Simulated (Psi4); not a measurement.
## GaBr: single-point calculation

- system: GaBr, SMILES [Ga][Br]
- method: B3LYP/cc-pVTZ, RKS (Psi4 1.11)

The geometry comes from this level: GFN2-xTB.

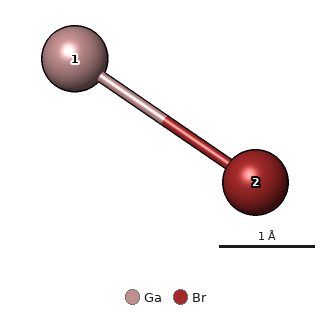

*The structure (ball-and-stick view, seen at an oblique angle; atoms are numbered from 1 in the order of the input). Sticks mark near contacts.*

Bond lengths as drawn: Br–Ga 2.40 Å.

**Input file (job.in)**
```
memory 1.6 GB

molecule {
  0 1
  Ga     0.000000     0.000000     0.000000
  Br     0.000000     0.000000     2.401950
  symmetry c1
}

set basis cc-pVTZ
set reference rks
set scf_type df
set guess sad

energy_value = energy("b3lyp")
```

Run as:
```bash
psi4 -n 1 job.in job.out
```

**Output**
```
Psi4 1.11 release

   => Loading Basis Set <=

    Name: CC-PVTZ
    Role: ORBITAL
    Keyword: BASIS

         ---------------------------------------------------------
                                   SCF
                              RKS Reference
                        1 Threads,   1525 MiB Core
         ---------------------------------------------------------

  ==> Geometry <==

    Molecular point group: c1
    Full point group: C_inf_v

    Geometry (in Angstrom), charge = 0, multiplicity = 1:

       Center              X                  Y                   Z               Mass
    ------------   -----------------  -----------------  -----------------  -----------------
         GA           0.000000000000     0.000000000000    -1.282148852719    68.925573500000
         BR           0.000000000000     0.000000000000     1.119801147281    78.918337600000

  Running in c1 symmetry.

  Rotational constants: A = ************  B =      0.07942  C =      0.07942 [cm^-1]
  Rotational constants: A = ************  B =   2380.86297  C =   2380.86297 [MHz]
  Nuclear repulsion =  239.037978965819462

  Charge       = 0
  Multiplicity = 1
  Electrons    = 66
  Nalpha       = 33
  Nbeta        = 33

  ==> Algorithm <==

  SCF Algorithm Type is DF.
  DIIS enabled.
  MOM disabled.
  Fractional occupation disabled.
  Guess Type is SAD.
  Energy threshold   = 1.00e-06
  Density threshold  = 1.00e-06
  Integral threshold = 1.00e-12

  ==> Primary Basis <==

  Basis Set: CC-PVTZ
    Blend: CC-PVTZ
    Number of shells: 30
    Number of basis functions: 86
    Number of Cartesian functions: 98
    Spherical Harmonics?: true
    Max angular momentum: 3

  ==> DFT Potential <==

   => LibXC <=

    Version 7.1.2

   => Composite Functional: B3LYP <=

    B3LYP Hyb-GGA Exchange-Correlation Functional

    Deriv               =              1
    GGA                 =           TRUE
    Meta                =          FALSE

    Exchange Hybrid     =           TRUE
    MP2 Hybrid          =          FALSE

   => Exchange Functionals <=

    0.0800   Slater exchange
    0.7200         Becke 88

   => Exact (HF) Exchange <=

    0.2000               HF

   => Correlation Functionals <=

    0.1900   Vosko, Wilk & Nusair (VWN5_RPA)
    0.8100   Lee, Yang & Parr

   => LibXC Density Thresholds  <==

    XC_HYB_GGA_XC_B3LYP:  1.00E-15

   => Molecular Quadrature <=

    Radial Scheme          =       TREUTLER
    Pruning Scheme         =           NONE
    Nuclear Scheme         =       TREUTLER

    Blocking Scheme        =         OCTREE
    BS radius alpha        =              1
    Pruning alpha          =              1
    Radial Points          =             75
    Spherical Points       =            302
    Total Points           =          42348
    Total Blocks           =            402
    Max Points             =            256
    Max Functions          =             86
    Weights Tolerance      =       1.00E-15

   => Loading Basis Set <=

    Name: (CC-PVTZ AUX)
    Role: JKFIT
    Keyword: DF_BASIS_SCF

  ==> Integral Setup <==

  DFHelper Memory: AOs need 0.026 GiB; user supplied 1.023 GiB.
  SCF_SUBTYPE=INCORE selected. In-core MEM_DF algorithm will be used.
  Using in-core AOs.

  ==> MemDFJK: Density-Fitted J/K Matrices <==

    J tasked:                   Yes
    K tasked:                   Yes
    wK tasked:                   No
    Memory [MiB]:              1047
    Algorithm:                 Core
    Schwarz Cutoff:           1E-12
    Mask sparsity (%):       0.0000
    Fitting Condition:        1E-10

   => Auxiliary Basis Set <=

  Basis Set: (CC-PVTZ AUX)
    Blend: CC-PVTZ-JKFIT
    Number of shells: 102
    Number of basis functions: 414
    Number of Cartesian functions: 538
    Spherical Harmonics?: true
    Max angular momentum: 4

  Cached 100.0% of DFT collocation blocks in 0.094 [GiB].

  Minimum eigenvalue in the overlap matrix is 3.0889435949E-03.
  Reciprocal condition number of the overlap matrix is 8.8550638028E-04.
    Using symmetric orthogonalization.

  ==> Pre-Iterations <==

  SCF Guess: Superposition of Atomic Densities via on-the-fly atomic UHF (no occupation information).

   -------------------------
    Irrep   Nso     Nmo
   -------------------------
     A         86      86
   -------------------------
    Total      86      86
   -------------------------

  ==> Iterations <==

                           Total Energy        Delta E     RMS |[F,P]|

   @DF-RKS iter SAD: -4494.05506076002894   -4.49406e+03   0.00000e+00
   @DF-RKS iter   1: -4497.99005145686351   -3.93499e+00   2.45475e-02 ADIIS/DIIS
   @DF-RKS iter   2: -4494.82779974846562    3.16225e+00   5.70183e-02 ADIIS/DIIS
   @DF-RKS iter   3: -4499.19434295127121   -4.36654e+00   6.05982e-03 ADIIS/DIIS
   @DF-RKS iter   4: -4499.23400455545652   -3.96616e-02   1.83931e-03 ADIIS/DIIS
   @DF-RKS iter   5: -4499.24027667004520   -6.27211e-03   5.33490e-04 ADIIS/DIIS
   @DF-RKS iter   6: -4499.24173895521380   -1.46229e-03   9.81046e-05 DIIS
   @DF-RKS iter   7: -4499.24179327684578   -5.43216e-05   2.36348e-05 DIIS
   @DF-RKS iter   8: -4499.24179584953527   -2.57269e-06   2.57543e-06 DIIS
   @DF-RKS iter   9: -4499.24179586837181   -1.88365e-08   2.27498e-07 DIIS
  Energy and wave function converged.

  ==> Post-Iterations <==

   Electrons on quadrature grid:
      Ntotal   =   66.0000074839 ; deviation = 7.484e-06

    Orbital Energies [Eh]
    ---------------------

    Doubly Occupied:

       1A   -482.833357     2A   -372.600247     3A    -62.481792
       4A    -56.295988     5A    -56.295271     6A    -56.295271
       7A    -45.961244     8A    -40.713177     9A    -40.713177
      10A    -40.711639    11A     -8.669991    12A     -6.492926
      13A     -6.490432    14A     -6.490432    15A     -5.528283
      16A     -3.810738    17A     -3.810738    18A     -3.805519
      19A     -2.609372    20A     -2.608528    21A     -2.608528
      22A     -2.606509    23A     -2.606484    24A     -0.863950
      25A     -0.863941    26A     -0.862101    27A     -0.859847
      28A     -0.859847    29A     -0.740922    30A     -0.403110
      31A     -0.289599    32A     -0.289599    33A     -0.264741

    Virtual:

      34A     -0.076215    35A     -0.076215    36A     -0.000622
      37A      0.062133    38A      0.161444    39A      0.169599
      40A      0.169599    41A      0.177536    42A      0.177536
      43A      0.202846    44A      0.209622    45A      0.209622
      46A      0.290363    47A      0.290363    48A      0.358439
      49A      0.398804    50A      0.398804    51A      0.465355
      52A      0.500661    53A      0.500661    54A      0.719460
      55A      0.845084    56A      0.845084    57A      0.853547
      58A      0.853548    59A      0.897677    60A      0.897677
      61A      0.912501    62A      0.912505    63A      0.954545
      64A      1.012084    65A      1.016321    66A      1.016321
      67A      1.308617    68A      1.501797    69A      1.501797
      70A      1.530836    71A      1.530837    72A      1.599680
      73A      1.599680    74A      1.612933    75A      1.750365
      76A      1.750365    77A      1.761580    78A      1.761586
      79A      1.828407    80A      1.847744    81A      1.847744
      82A      2.031711    83A      2.031711    84A      2.075885
      85A      2.800826    86A      3.236196

    Final Occupation by Irrep:
              A
    DOCC [    33 ]
    NA   [    33 ]
    NB   [    33 ]

  @DF-RKS Final Energy: -4499.24179586837181

   => Energetics <=

    Nuclear Repulsion Energy =            239.0379789658194625
    One-Electron Energy =               -6743.9200919030408841
    Two-Electron Energy =                2139.4776438113785844
    DFT Exchange-Correlation Energy =    -133.8373267425286599
    Empirical Dispersion Energy =           0.0000000000000000
    VV10 Nonlocal Energy =                  0.0000000000000000
    Total Energy =                      -4499.2417958683718098

Computation Completed

Properties will be evaluated at   0.000000,   0.000000,   0.000000 [a0]

Properties computed using the SCF density matrix

 Multipole Moments:

 ------------------------------------------------------------------------------------
     Multipole            Electronic (a.u.)      Nuclear  (a.u.)        Total (a.u.)
 ------------------------------------------------------------------------------------

 L = 1.  Multiply by 2.5417464519 to convert [e a0] to [Debye]
 Dipole X            :          0.0000000            0.0000000            0.0000000
 Dipole Y            :         -0.0000000            0.0000000           -0.0000000
 Dipole Z            :         -0.0191712           -1.0461038           -1.0652750
 Magnitude           :                                                    1.0652750

 ------------------------------------------------------------------------------------

	total time  =          6 seconds =       0.10 minutes

    Psi4 run time: 0:00:06.62
```

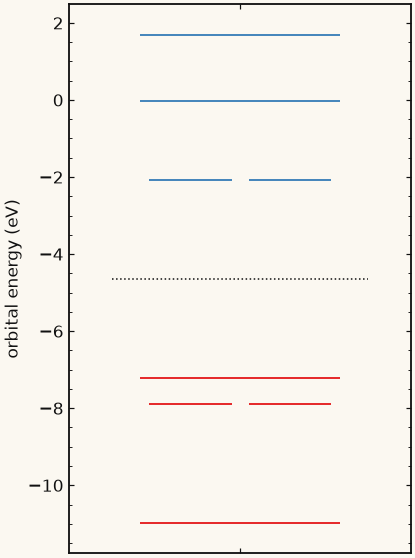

*Orbital energies near the frontier; the dotted line parts filled from empty levels, and levels within 0.02 eV of each other stand side by side.*

Highest filled −7.20 eV, lowest empty −2.07 eV, 5.13 eV apart.

**Summary**

- outcome: converged
- total energy: −4499.241796 hartree
- basis functions: 86
- HOMO: −7.20 eV
- LUMO: −2.07 eV
- dipole moment: 2.71 D
- hardware: 1 thread of Intel Xeon (Sapphire Rapids), 16 GiB of memory available, shared host
- wall time: 7.8 s
- peak memory: 0.71 GiB
